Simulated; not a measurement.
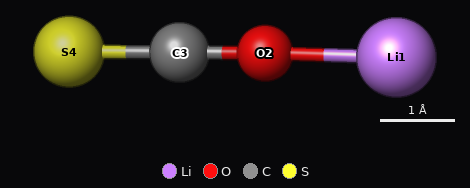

The structure as given in the input (ball-and-stick view, seen at a tilt; atoms are numbered from 1 in the order of the input). Sticks mark near contacts. Bond lengths as drawn: C–O 1.20 Å, C–S 1.55 Å and Li–O 1.84 Å.

CLiOS (charge +1): geometry relaxation

- system: CLiOS, charge +1
- method: RKS B3LYP-D4/def2-TZVPD

Figures and captions count atoms from 1; the log counts them from 0 in places.

### Input
```yaml
crystal:
  periodic: [false, false, false]
  atoms:
    - { symbol: Li, position_ang: [0.489421, -0.272995, -2.296653] }
    - { symbol: O, position_ang: [0.124587, -0.066587, -0.506162] }
    - { symbol: C, position_ang: [-0.137244, 0.075784, 0.652786] }
    - { symbol: S, position_ang: [-0.476764, 0.263798, 2.150029] }
total_charge: 1
basis:
  gaussian: { orbitals: def2-TZVPD }
hamiltonian:
  xc: { name: B3LYP }
  dispersion: d4
output:
  forces: true
relax:
  f_tol: 0.003
  max_steps: 120
```

Command:
```bash
dft run input.yaml --threads 1 --pin off --max-ram 2560MiB --backend cpu --events-out ev --progress --plain --runs-dir out
```

### What the program printed
```
The last accepted step is kept in [file] (removed where the run ends without a failure and the disk answers)
Engine: dft, aarch64-unknown-linux-gnu
Functional definition: B3LYP
  parameter a0 = 0.2
  parameter ax = 0.72
  parameter ac = 0.81
  exchange = (1 - a0 - ax)*slater_x + ax*b88_x + a0*exact_x
  correlation = (1 - ac)*vwn_rpa_c + ac*lyp_c
819 factors; their error is unknown
mean field evaluation 1: about -14097.7114 eV, gradient 1.1e2 eV
mean field evaluation 2: about -13930.6541 eV, gradient 2.7e2 eV
mean field evaluation 4: about -14117.4460 eV, gradient 4.6e1 eV
mean field evaluation 8: about -14121.2414 eV, gradient 1.9e-1 eV
mean field evaluation 16: about -14121.2736 eV, gradient 6.0e-5 eV
mean field -14121.27359671 eV, -518.9472329361 hartree, gradient 6.0e-5 eV, S^2 0.000000; 0 other end points of the search recorded, 0 dependent functions left out
the calculation of the forces begins
reference -14121.27382427 eV, -518.9472412988 hartree; 16, 16 occupied and 124, 124 virtual orbitals, 819 factors
relax step   1: F+E_penalty+E_count = -14121.37711536 eV  Δ(F+E_penalty+E_count) = +0.000e0 eV  max|allowed force component| = 1.194e0 eV/Å  Δτ_max = 0.0000 Å  (31 SCF iters, accepted)
these checks for a lower state are left out or cut short: starts, cluster_reference, orbital_swaps, neighbouring_geometries, increment
819 factors; their error is unknown
mean field -14121.29301501 eV, -518.9479465455 hartree, gradient 7.8e-6 eV, S^2 0.000000; 0 other end points of the search recorded, 0 dependent functions left out
the calculation of the forces begins
reference -14121.29324257 eV, -518.9479549083 hartree; 16, 16 occupied and 124, 124 virtual orbitals, 819 factors
relax step   2: F+E_penalty+E_count = -14121.39675363 eV  Δ(F+E_penalty+E_count) = -1.964e-2 eV  max|allowed force component| = 4.478e-1 eV/Å  Δτ_max = 0.0170 Å  (35 SCF iters, accepted)
these checks for a lower state are left out or cut short: starts, cluster_reference, orbital_swaps, neighbouring_geometries, increment
819 factors; their error is unknown
mean field -14121.29585277 eV, -518.9480508312 hartree, gradient 7.7e-6 eV, S^2 0.000000; 0 other end points of the search recorded, 0 dependent functions left out
the calculation of the forces begins
reference -14121.29608009 eV, -518.9480591851 hartree; 16, 16 occupied and 124, 124 virtual orbitals, 819 factors
relax step   3: F+E_penalty+E_count = -14121.39969889 eV  Δ(F+E_penalty+E_count) = -2.945e-3 eV  max|allowed force component| = 1.193e-1 eV/Å  Δτ_max = 0.0118 Å  (35 SCF iters, accepted)
these checks for a lower state are left out or cut short: starts, cluster_reference, orbital_swaps, neighbouring_geometries, increment
819 factors; their error is unknown
mean field evaluation 32: about -14121.2619 eV, gradient 1.0e0 eV
mean field -14121.29617385 eV, -518.9480626305 hartree, gradient 7.8e-6 eV, S^2 0.000000; 0 other end points of the search recorded, 0 dependent functions left out
the calculation of the forces begins
reference -14121.29640098 eV, -518.9480709774 hartree; 16, 16 occupied and 124, 124 virtual orbitals, 819 factors
relax step   4: F+E_penalty+E_count = -14121.40000010 eV  Δ(F+E_penalty+E_count) = -3.012e-4 eV  max|allowed force component| = 1.248e-2 eV/Å  Δτ_max = 0.0102 Å  (35 SCF iters, accepted)
these checks for a lower state are left out or cut short: starts, cluster_reference, orbital_swaps, neighbouring_geometries, increment
819 factors; their error is unknown
mean field -14121.29617463 eV, -518.9480626592 hartree, gradient 7.7e-6 eV, S^2 0.000000; 0 other end points of the search recorded, 0 dependent functions left out
the calculation of the forces begins
reference -14121.29640177 eV, -518.9480710064 hartree; 16, 16 occupied and 124, 124 virtual orbitals, 819 factors
relax step   5: F+E_penalty+E_count = -14121.40000513 eV  Δ(F+E_penalty+E_count) = -5.030e-6 eV  max|allowed force component| = 1.746e-4 eV/Å  Δτ_max = 0.0020 Å  (36 SCF iters, accepted)
819 factors; their error is unknown
mean field evaluation 64: about -14121.2962 eV, gradient 1.6e-5 eV
```

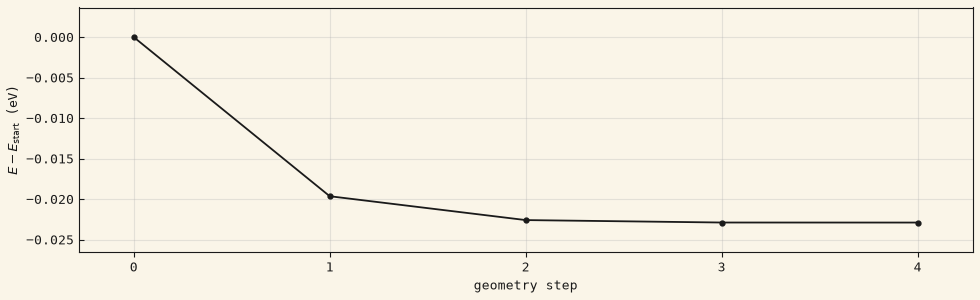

Progress of the relaxation, step by step (the first geometry is step 0 here and step 1 in the log).

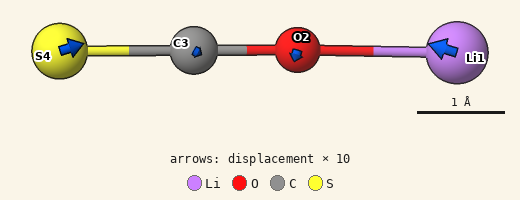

The starting structure with the displacements as blue arrows, magnified 10 times (ball-and-stick view, seen on its broad side). The two geometries are laid on each other by the best rigid fit. After 4 geometry steps the energy has fallen by 0.023 eV. The largest force component goes from 1.2 to 0.00017 eV/Å. The atom that moves furthest after the best rigid fit is Li1 (0.036 Å). By element the largest moves are Li 0.036 Å, S 0.030 Å, O 0.015 Å, C 0.011 Å. Distances before and after: Li1–O2 1.839 → 1.808 Å, C3–S4 1.547 → 1.528 Å, O2–C3 1.197 → 1.182 Å. (Atoms are counted from 1 in the order of the input.)

```
mean field -14121.29617463 eV, -518.9480626592 hartree, gradient 2.3e-5 eV, S^2 0.000000; 1 other end points of the search recorded, 0 dependent functions left out
the calculation of the forces begins
reference -14121.29640177 eV, -518.9480710064 hartree; 16, 16 occupied and 124, 124 virtual orbitals, 819 factors
Total energy: -14121.40023227 eV, -518.9518867070 hartree
Atom 0 at     0.491565    -0.272828    -2.260646 Å, force     0.000137    -0.000058    -0.000042 eV/Å
Atom 1 at     0.110377    -0.061197    -0.505500 Å, force    -0.000175     0.000072    -0.000032 eV/Å
Atom 2 at    -0.139522     0.077444     0.641870 Å, force    -0.000060     0.000025     0.000020 eV/Å
Atom 3 at    -0.462421     0.256580     2.124275 Å, force     0.000098    -0.000039     0.000053 eV/Å
Dipole moment:     0.448204    -0.248775    -2.061658 e Å
```

### Trajectory as extended XYZ (Å, eV, eV/Å), 5 frames, from step=1 to step=5
```
4
Properties=species:S:1:pos:R:3:forces:R:3 step=1 energy=-14121.37711
Li    0.4894   -0.2730   -2.2967   -0.0277   0.0164   0.1554
O     0.1246   -0.0666   -0.5062   -0.2777   0.1421   1.1936
C    -0.1372    0.0758    0.6528    0.0697  -0.0227  -0.3281
S    -0.4768    0.2638    2.1500    0.2357  -0.1357  -1.0209
4
Properties=species:S:1:pos:R:3:forces:R:3 step=2 energy=-14121.39675
Li    0.4866   -0.2713   -2.2800   -0.0158   0.0096   0.0966
O     0.1221   -0.0655   -0.5001   -0.0264   0.0065   0.0834
C    -0.1363    0.0754    0.6462   -0.0624   0.0463   0.2678
S    -0.4725    0.2614    2.1339    0.1047  -0.0625  -0.4478
4
Properties=species:S:1:pos:R:3:forces:R:3 step=3 energy=-14121.39970
Li    0.4852   -0.2704   -2.2683   -0.0051   0.0035   0.0427
O     0.1206   -0.0649   -0.5003    0.0200  -0.0172  -0.1193
C    -0.1364    0.0756    0.6442   -0.0235   0.0221   0.1033
S    -0.4694    0.2598    2.1245    0.0086  -0.0084  -0.0266
4
Properties=species:S:1:pos:R:3:forces:R:3 step=4 energy=-14121.40000
Li    0.4902   -0.2723   -2.2604    0.0017  -0.0008  -0.0045
O     0.1122   -0.0620   -0.5052   -0.0011   0.0008  -0.0014
C    -0.1390    0.0773    0.6417   -0.0023   0.0007   0.0125
S    -0.4634    0.2570    2.1239    0.0017  -0.0006  -0.0065
4
Properties=species:S:1:pos:R:3:forces:R:3 step=5 energy=-14121.40000
Li    0.4916   -0.2728   -2.2606    0.0001  -0.0001   0.0000
O     0.1104   -0.0612   -0.5055   -0.0002   0.0001   0.0000
C    -0.1395    0.0774    0.6419   -0.0001   0.0000   0.0000
S    -0.4624    0.2566    2.1243    0.0001   0.0000   0.0001
```

### Results in brief

- outcome: converged
- total energy: −14121.4002 eV
- mean-field energy: −14121.2964 eV
- largest force (length of the vector) at the end: under 0.001 eV/Å
- hardware: 1 thread of Arm Neoverse V1, 24 GiB of memory available, shared host
- wall time: 28 s
- peak memory: 0.23 GiB
